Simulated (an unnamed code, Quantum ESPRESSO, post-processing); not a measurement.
# Ballistic transmission: Be chain with a S atom bridging one bond, part 4 of 4

Aim: the zero-bias transmission with pwcond for this junction: Be chain with a S atom bridging one bond.

Quantum ESPRESSO 7.5; plane-wave DFT, PBE, GBRV ultrasoft pseudopotentials; cross-check by the unnamed code with PAW datasets.

So far. Step 2 (Ground state): The run needed 22 iterations to bring the estimated error under 1e-07 Ry; the largest force on any atom, held or free, is 1.91 eV/Å. Step 3 (The open system): At no point does T exceed the number of channels.

## Step 5: Cross-check with the unnamed code

As a check, the same structure is run in the unnamed code.

Level of this step: plane-wave DFT, PBE, unnamed-code PAW (unnamed code).

input.yaml reads:

```yaml
crystal:
  lattice:
    - [7.5, 0.0, 0.0]
    - [0.0, 7.5, 0.0]
    - [0.0, 0.0, 21.7]
  atoms:
    - { symbol: Be, position: [0.5, 0.5, 0.0] }
    - { symbol: Be, position: [0.5, 0.5, 0.099078341] }
    - { symbol: Be, position: [0.5, 0.5, 0.198156682] }
    - { symbol: Be, position: [0.5, 0.5, 0.297235023] }
    - { symbol: Be, position: [0.5, 0.5, 0.3963133641] }
    - { symbol: S, position: [0.713167761, 0.5, 0.4504608295] }
    - { symbol: Be, position: [0.5, 0.5, 0.5046082949] }
    - { symbol: Be, position: [0.5, 0.5, 0.6036866359] }
    - { symbol: Be, position: [0.5, 0.5, 0.702764977] }
    - { symbol: Be, position: [0.5, 0.5, 0.801843318] }
    - { symbol: Be, position: [0.5, 0.5, 0.900921659] }
kpoints:
  mp_grid: { grid: [1, 1, 4] }
hamiltonian:
  xc: pbe
scf:
  occupations: { method: fermi_dirac, width: 0.1 }
  convergence: { dr2_threshold: 1.0e-08 }
output:
  transmission:
    leads: [[0, 1]]
    e_range: [-2.0, 2.0]
    de: 0.05
    kmesh: [1, 1]
    reduced_basis: true
  write_potential: true
  write_density: true
  volumetric_format: npy
  elf: true
```

Command:

```
$ dft run input.yaml --threads 2 --pin off --max-ram 4096MiB --backend cpu --events-out ev --progress --plain --runs-dir out
```

Numbers of over 12 decimals in the logs are rounded to 6 here.

Output:

```text
Engine: dft, aarch64-unknown-linux-gnu
Pseudopotentials: kind: paw
Pseudopotential: Be, paw, valence charge 2, recommended cutoff 420 eV (normal), Be.paw
Pseudopotential: S, paw, valence charge 6, recommended cutoff 420 eV (normal), S.paw
Functional definition: PBE
  parameter kappa = 0.804
  parameter beta = 0.066725
  exchange = pbe_x(kappa = kappa, mu = beta*pi^2/3)
  correlation = pbe_c(beta = beta)
Crystal: 11 atoms, lattice volume = 1220.625 Å³
Basis set: ecut = 420 eV, 23921 PW (Γ)
Bands: 24, of which v1, the nominal top of the filled ones, is band 13 counted from 1 (12 counted from 0)
Symmetry: 4 space group operations
Space group: Pmm2 (ITA 25), of the structure as read, at distance tolerance 1.1e-4 Å
k-points: 3 of 4
Non-local potential: Be, projectors of the file, l = 0: 2, l = 1: 2, l = 2: 1
Non-local potential: S, projectors of the file, l = 0: 2, l = 1: 2, l = 2: 2
PAW form: soft (Blöchl's): semilocal exchange-correlation on the pseudo side does not see the compensation charge
PAW one-centre angular grid: Be, 110 points (default); XC on 64 Gauss nodes
PAW one-centre angular grid: S, 110 points (default); XC on 64 Gauss nodes
Initial density: superposition of atomic densities (neutral atoms: chi_scale 0, normalization atom), corrected by the library's trained network
Initial wavefunctions: pseudopotential atomic-orbital guess
Functional: x = pbe(κ = 0.804, μ = 0.219515), c = pbe(β = 0.066725)
SCF iter   1: F=—  HF=-1808.685449 eV  |F-HF|=—  |Δ(HF+E_count)|=         —  Δρ=3.72e-3  dr2=3.01e-1  ethr=1.77e-3  ⟨swp⟩=18.3  Hψ=691  notcnv=0
preconditioner: auto → LDOS  [insulator: Δε(μ)=0.533 eV  Ē_g=3.804 eV  σ=0.100 eV  W_gap=0.87  n_scr=64 (ndim 8)  ℏωp=5.2 eV  f_vac=0.459  D(μ)=2.18/eV (n_scr^D=2)  ε∞_Penn≈2.9  β→1.0]
SCF iter   2: F=—  HF=-1808.639709 eV  |F-HF|=—  |Δ(HF+E_count)|=   4.57e-2  Δρ=8.05e-4  dr2=1.11e-2  ethr=1.16e-3  ⟨swp⟩=3.3  Hψ=167  notcnv=0
SCF iter   3: F=—  HF=-1808.641823 eV  |F-HF|=—  |Δ(HF+E_count)|=   2.11e-3  Δρ=3.99e-4  dr2=4.17e-3  ethr=4.25e-5  ⟨swp⟩=2.0  Hψ=107  notcnv=0
SCF iter   4: F=—  HF=-1808.640982 eV  |F-HF|=—  |Δ(HF+E_count)|=   8.41e-4  Δρ=8.95e-5  dr2=2.21e-4  ethr=1.60e-5  ⟨swp⟩=2.0  Hψ=94  notcnv=0
SCF iter   5: F=—  HF=-1808.641002 eV  |F-HF|=—  |Δ(HF+E_count)|=   2.06e-5  Δρ=3.99e-5  dr2=5.56e-5  ethr=8.50e-7  ⟨swp⟩=2.0  Hψ=109  notcnv=0
SCF iter   6: F=—  HF=-1808.640995 eV  |F-HF|=—  |Δ(HF+E_count)|=   7.34e-6  Δρ=1.06e-5  dr2=3.91e-6  ethr=2.14e-7  ⟨swp⟩=3.0  Hψ=134  notcnv=0
SCF iter   7: F=—  HF=-1808.640920 eV  |F-HF|=—  |Δ(HF+E_count)|=   7.47e-5  Δρ=2.81e-6  dr2=5.94e-7  ethr=1.50e-8  ⟨swp⟩=2.0  Hψ=113  notcnv=0
SCF iter   8: F=—  HF=-1808.640920 eV  |F-HF|=—  |Δ(HF+E_count)|=   2.29e-8  Δρ=8.24e-7  dr2=2.74e-8  ethr=2.29e-9  ⟨swp⟩=2.7  Hψ=114  notcnv=0
SCF iter   9: F=-1808.640920 eV  HF=-1808.640920 eV  |F-HF|=2.51e-10  |Δ(HF+E_count)|=   2.10e-9  Δρ=2.76e-7  dr2=2.18e-9  ethr=3.85e-11  ⟨swp⟩=8.7  Hψ=232  notcnv=0
SCF 1 converged in 9 iterations: F = -1808.640920 eV  dr2 = 2.18e-9
  greatest PAW one-centre occupation: 0.865 electrons in one spin orbital (limit 2), on the S atom at site 5 (counted from 0), in its partial waves of l = 0
transmission: 28 of 168 steps passed
transmission: 56 of 168 steps passed
[...]
transmission: 168 of 168 steps passed
WARN: The output density's exchange-correlation potential varies sharply where the density is thin. Do not read a vacuum level from v_tot or v_xc, or from such a field of the output density. On a cell that repeats whose density bears no net charge and no dipole along the vacuum's axis use v_es (v_loc + v_h of the components); under efield.dipole_correction with no amplitude use v_es + v_field, which holds any externa [...]
SCF converged after 9 iterations
Free energy (F): -1808.640920 eV
Harris-Foulkes:  -1808.640920 eV  (|F-HF|=2.51e-10)
Internal energy: -1808.516225 eV  (E = F + TS)
E sigma→0 (E₀):  -1808.578573 eV
Entropy (-TS):   -0.124695 eV (-11.336 meV/atom)
Fermi energy:    -2.653517 eV
--- Per-component energies (eV) ---
  E_band       = -152.673532
  E_kinetic    = 256.834178
  E_local      = -1079.413472  (includes V_loc(G=0)·N_el)
  E_nonlocal   = 86.750354
  E_hartree    = 428.746090
  E_xc         = -264.068894
  E_vxc        = -254.091109  (∫ρ·V_xc dr)
  E_paw        = -1196.614311  (= ΣΔE_a)
  E_vpaw       = -20.245819  (= ΣTr[D̂ρ^β])
  E_aug_tail   = -0.000003  (compensation charges beyond the density's cutoff)
  E_ewald      = -40.750166
  E_smearing   = -0.124695  (= −TS)
  E_closure    = 0.000000  (closes the sum)
  Σ components = -1808.640920   (vs F -1808.640920, Δ=0.00e0)
--- Band table (eV) ---
  k-point 0: bands = [... 9 lower, -4.1271, -3.8770, -3.0975, -2.9986, -2.3467, -2.2638, -2.1857, -1.9536, ... 7 higher]
  k-point 1: bands = [... 9 lower, -4.2837, -3.7197, -3.2352, -2.9107, -2.3369, -2.2658, -2.2192, -1.9451, ... 7 higher]
  k-point 2: bands = [... 9 lower, -4.4323, -3.5550, -3.3827, -2.8645, -2.3207, -2.2677, -2.2557, -1.9363, ... 7 higher]
--- Transmission ---
  basis      : 497 plane waves across, 28 finite elements along
  points     : 1, standing for a mesh of 1 x 1
  energies   : 81 from -2.000000 to 2.000000 eV about the Fermi level, 0.050000 eV apart; the leads are filled to 0.000000 eV, and channels, transmission and decay are at 0.000000 eV
  crystal 0  : Be1, at the sites [0, 1], period 2.1500 Å, over 21.50 Å; its Hamiltonian steps by up to 31.6 meV: too much for a lead, lay more layers or, if its atoms are ordered, name the step of that order
    offset         : up to 0.0000 Å between an atom of the period and one for which it stands
    channels       : 0.000000e0 a spin
    conductance    : none, the energies end too early or step too widely for 300 K: set another output.transmission.e_range or a lower de, or, where they end at an eighth of basis.ecutwfc, a higher one
    slowest decay  : 0.1269 /Å at (0.0000, 0.0000)
  junction   : crystal 0 to crystal 0, -0.42 to 19.13 Å
    transmission   : 0.000000e0 a spin
    error estimate : 0.000000e0 a spin from the reduction of the transverse basis, at the most 3.005099e-5 at 0.300000 eV
    conductance    : none, the energies end too early or step too widely for 300 K: set another output.transmission.e_range or a lower de, or, where they end at an eighth of basis.ecutwfc, a higher one
```

It took 28 s on 2 threads of Arm Neoverse V2, shared host; peak memory 0.83 GiB; 54 s of CPU time.

This step gave:

| Property | Result |
| --- | --- |
| free energy | -1808.6409 eV |
| energy at zero smearing | -1808.5786 eV |
| smearing term TS | 0.1247 eV |
| Fermi energy | -2.654 eV |
| symmetry operations | 4 |
| step of the lead's Hamiltonian over a period | 31.6 meV |

Per spin. Table of transmission by energy, zero at the Fermi level:

```
energy (eV)  transmission
    -2.0000         0.494
    -1.7500         0.527
    -1.5000         0.564
    -1.2500         0.610
    -1.0000         0.669
    -0.7500         0.742
    -0.5000         0.801
    -0.4500         0.804
    -0.2500         0.660
     0.0000             0
     0.2500             0
     0.3500         0.633
     0.5000         0.115
     0.7500        0.0711
     1.0000        0.0667
     1.2500        0.0657
     1.5000        0.0618
     1.7500        0.0557
     2.0000        0.0559
```

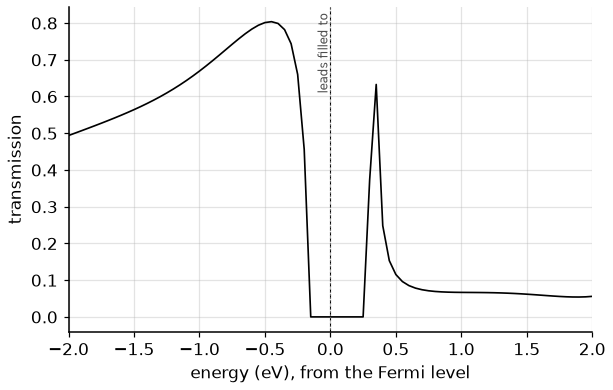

Transmission against energy.

Per spin. Table of open channels by energy, zero at the Fermi level:

```
energy (eV)  open channels
    -2.0000              1
    -1.7500              1
    -1.5000              1
    -1.2500              1
    -1.0000              1
    -0.7500              1
    -0.5000              1
    -0.2500              1
     0.0000              0
     0.2500              0
     0.5000              2
     0.7500              2
     1.0000              2
     1.2500              2
     1.5000              2
     1.7500              2
     2.0000              2
```

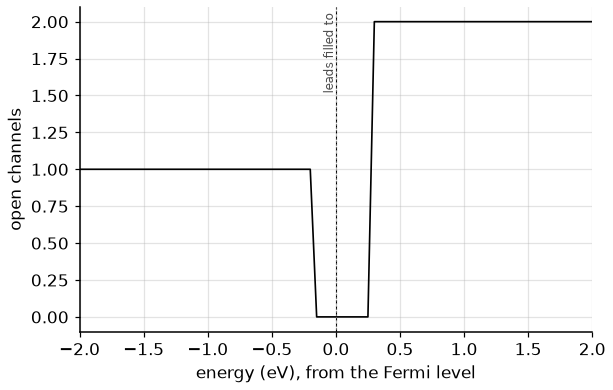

Open channels against energy.

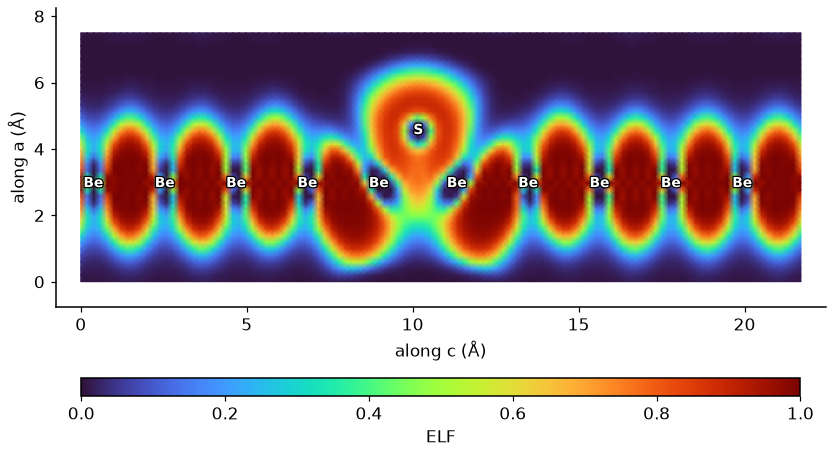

ELF in the ca plane at fractional y = 0.500, with atoms of Be and S within 0.2 Å of it. It is the smooth field of the valence electrons, not physical close to the nuclei.

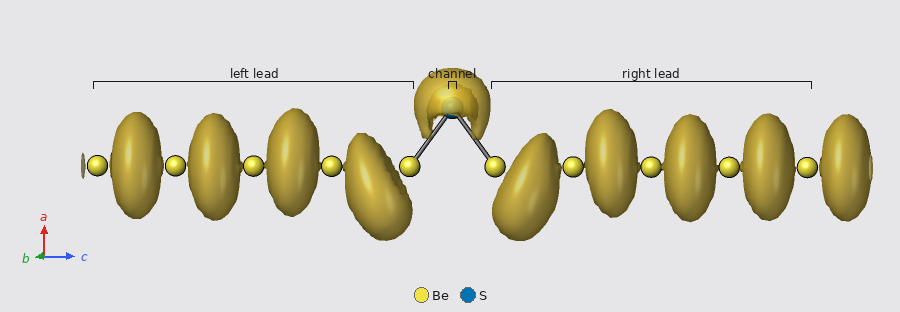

Surface of ELF = 0.85.

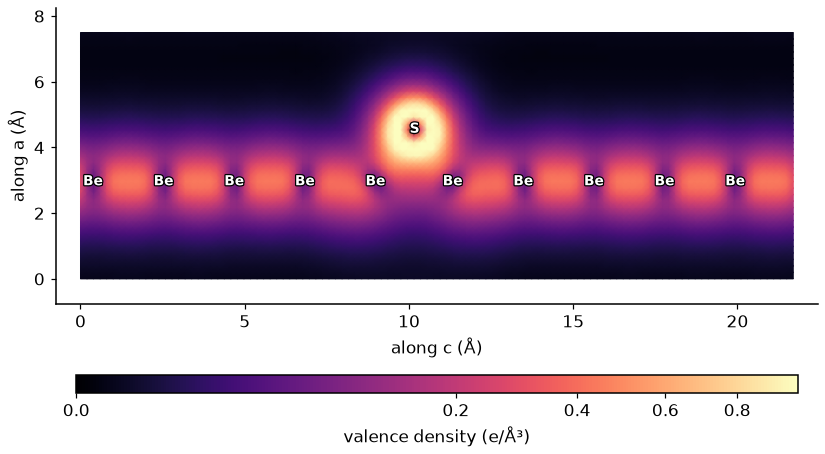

Valence density in the ca plane at fractional y = 0.500, with atoms of Be and S within 0.2 Å of it. It is the smooth field of the valence electrons, not physical close to the nuclei. The colour scale is stretched toward low values.

## Step 6: All levels side by side

All levels:

```
                   step  T at the Fermi level (per spin)  conductance (G0)  r.m.s. T(E) from the first  CPU time of the step (s)  peak memory (GiB)
                unnamed                                0                 -                           0                     54.23              0.834
                 pwcond                                0                 0                      0.1355                         -                  -
pwcond, changed setting                                0                 0                      0.1574                         -                  -
```

Per spin. Table of transmission by energy, zero at the Fermi level:

```
energy (eV)  unnamed  pwcond  pwcond, changed setting
      -2.00   0.494   0.488                    0.478
      -1.70   0.534   0.525                    0.518
      -1.40   0.581   0.571                    0.566
      -1.10   0.643   0.623                    0.621
      -0.80   0.727   0.689                    0.691
      -0.50   0.801   0.758                    0.766
      -0.20   0.456   0.700                    0.732
       0.00       0       0                        0
       0.20       0       0                        0
       0.30   0.373       0                        0
       0.50   0.115   0.188                    0.218
       0.80  0.0692  0.0697                   0.0727
       1.10  0.0664  0.0671                   0.0690
       1.40  0.0638  0.0635                   0.0650
       1.70  0.0568  0.0592                   0.0604
       2.00  0.0559  0.0593                   0.0595
```

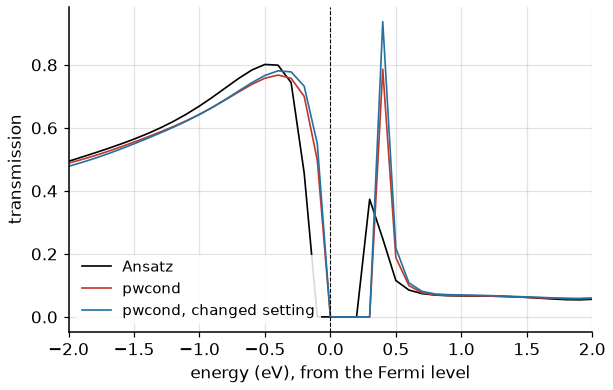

Transmission, plotted against energy.

## Step 7: Outcome

| Quantity | Value |
| --- | --- |
| conductance by pwcond, in doubt | 0 G₀ |
| conductance by the unnamed code | 0 G₀ |

pwcond (PBE, GBRV ultrasoft) gives 0 G₀ and the unnamed code (PAW) 0 G₀ a cell at the Fermi level; both codes find a gap in the lead at the Fermi level, so the value says nothing about the junction. No independent third code was run. In the second code the Fermi level lies in a gap of the lead, so a small shift of that gap decides the value. The unnamed code for its part finds a step of 32 meV across the lead's period inside the junction cell, more than a lead should have. The geometry is as built, not relaxed, and the leads are short.

[Logs are printed without paths, hosts, clocks, repeated set-up lines and the standing remarks that a program may print on its own settings, such as how far it seeks lower states.]

[Hosts, paths, dates, database ids (printed as entryN), source tags and the programs' standing remarks are cut or masked in the printed files.]

[Maps of the electrostatic potential energy from the unnamed code leave out the sawtooth potential of an applied field or a dipole correction, so their vacuum need not be flat; planar profiles and work functions include it.]
